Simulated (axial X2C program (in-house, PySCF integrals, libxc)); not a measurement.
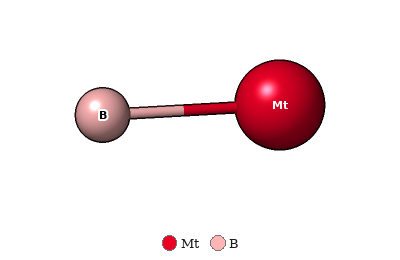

*The molecule at the reference distance of 1.916 Å.*

Relativistic diatomic calculation for MtB

System: MtB, single determinant with Ω = 2. The distance is the PBE0 minimum at charge 0.
Method: expectation values, HF and Kohn-Sham, two-component X2C with atomic mean-field Coulomb and Gaunt terms, Mt dyall-cv3z, B dyall-v3z (cores contracted) (axial X2C program (in-house, PySCF integrals, libxc)).

**Input**
```
{"zs": [109, 5], "q": 0, "bas": ["dyall-cv3z", "dyall-v3z"], "r0": 2.14, "levels": ["PBE0", "HF", "PBE", "PBE50", "BP86"], "nst": 3}
```

The line is the task of a batch: nuclear charges, charge, bases, the levels to run, a first guess of the distance and further settings. This report covers the levels named above. The log is that of the reference distance, started from orbitals converged before.

Hardware: 1 thread of Arm Neoverse V1, 24 GiB of memory available, shared host.

The run was one of a batch that the task file lists, launched with:
```bash
python <driver script> task.json out
```

**The program's output**
```
two-component X2C + atomic mean field  PBE0
basis functions 263  fitting functions 1206  grid points 5076
iter        total energy     max residual
   1     -43888.195023299     1.49e-05
   2     -43888.195023303     1.40e-05
   3     -43888.195023309     8.42e-06
converged
one-electron -59317.22789931  Coulomb 16020.35363104  exact exchange -167.76853571  xc functional -517.61986884  nuclear repulsion 150.52274528  atomic mean-field constant -56.45509577
```

**Expectation values by level of theory**

| quantity | PBE0 | HF | PBE | PBE50 | BP86 |
| --- | --- | --- | --- | --- | --- |
| effective field for an electron dipole moment (GV/cm) | 80.9 | 1290 | 83.9 | 90.2 | 82.1 |
| field gradient at the first nucleus (a.u.) | 0.672 | 0.710 | 2.71 | −1.78 | 2.67 |
| field gradient at the second nucleus (a.u.) | −0.154 | −0.247 | −0.109 | −0.195 | −0.111 |
| A∥/gI, first nucleus (MHz) | −756 | −878 | −575 | −829 | −571 |
| A∥/gI, second nucleus (MHz) | −102 | −170 | −104 | −102 | −103 |

Each column comes from one determinant with 2 or more unpaired spinors, which can mix states, in a basis with contracted cores. The levels disagree widely: the effective field runs from 80.9 to 1290 GV/cm and the field gradient at the first nucleus runs from −1.78 to 2.71 a.u. They may not all have settled in the same state, and these values aren't reliable properties of the molecule.

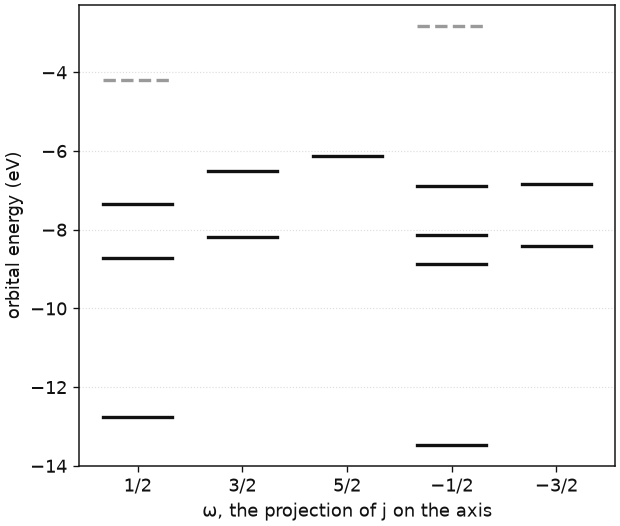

*Orbital energies (PBE0) near the frontier at 1.92 Å, filled (solid) and empty (dashed).*

The highest filled spinor (5/2; 99 % Mt d) lies at −6.12 eV, the lowest empty one (1/2; 29 % Mt p, 28 % B p) at −4.20 eV.

**Key numbers**

| quantity | value |
| --- | --- |
| outcome | converged; the levels of theory disagree widely |
| wall time | 10 s |
| peak memory | 0.5 GiB |
